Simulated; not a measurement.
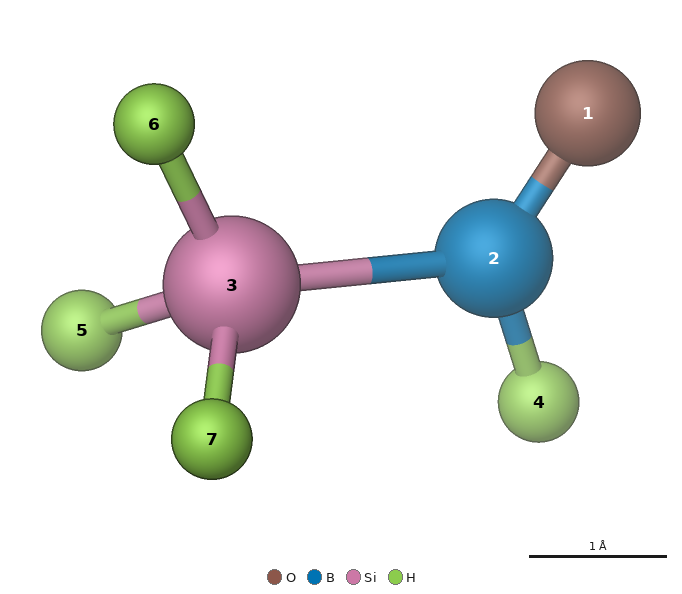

Orthographic view. Depth is shown by fading: the farther an atom, the more it takes the colour of the background. State: charge −1, singlet. Computed geometry: PBE0-D4/def2-TZVPD optimisation. No frequency run is at hand to confirm it as a minimum.

Write a Z-matrix (Å, degrees) in the order of the atom numbers, with these reference atoms: 2 to 1; 3 to 2, 1; 4 to 2, 1, 3; 5 to 3, 2, 4; 6 to 3, 5, 2; 7 to 3, 6, 5.

```
O  
B    1   1.274
Si   2   2.112   1   122.7
H    2   1.251   1   126.7   3   180.0
H    3   1.516   2   114.9   4   -58.1
H    3   1.510   5   102.8   2   129.8
H    3   1.516   6   102.8   5  -104.5
```

Run time: the PBE0-D4/def2-TZVPD relaxation behind this (7 atoms in its input) took 85 s (wall time) on 2 threads of Intel Xeon Platinum 8375C. The host was shared with other jobs. The program was a development build.
